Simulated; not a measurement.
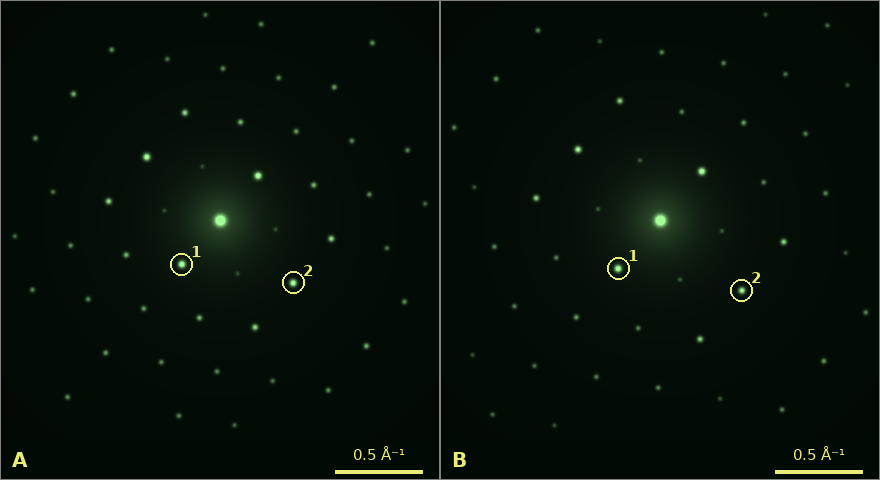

Kinematic electron diffraction patterns (300 kV, B = 0.5 Å², same scale) along [111] of the run's own cell, for the start and the end of one relaxation of TaCuP2 with DFT, PAW plane waves, pbe. k mesh 7×7×7. The start is a generated model structure, and the relaxation ends in the nearest stationary point of its symmetry, not necessarily the ground state. Spot 1 is -1 0 1 and spot 2 is 1 -2 1 in both.

Start structure:

```
Ta Cu P
1.0
     3.59996    0.00000    0.00000
    -1.79998    3.11766    0.00000
     0.00000   -2.07844    6.67263
Ta Cu P
1 1 2
Direct
  0.50000 0.00000 0.50000
  0.00000 0.00000 0.00000
  0.11900 0.23800 0.35700
  0.88100 0.76200 0.64300
```

### Which pattern belongs to the start structure, and which to the relaxed one?

A is the start: its cell gives d(1) = 2.977 Å, d(2) = 1.800 Å and an angle of 90.0°. B is the relaxed structure, with d(1) = 2.710 Å (-9.0 %), d(2) = 1.608 Å (-10.7 %) and 90.0°.

### Name reflections whose intensity changes strongly on relaxation.

2 -1 -1 goes from 15 to 4.8 % of the strongest spot.

### What did the relaxation do to the structure and the energy?

The volume changed by -6.3 % to 17.54 Å³ an atom; with the mean shift removed, the atoms moved by up to 0.58 Å relative to the cell; the space group stayed R-3m (No. 166); the free energy fell by 1000 meV an atom. Relaxed cell: a = 3.216 Å, b = 3.216 Å, c = 8.048 Å, α = 101.53°, β = 90.00°, γ = 120.00°.

Cost: the run behind this (4 atoms in its input) took 50 s (wall time) on 2 threads (processor not recorded). The command was `dft run input.yaml --threads 2 --pin off --max-ram 3584MiB --backend cpu --events-out ev --progress --plain --runs-dir out`. The program was a development build.
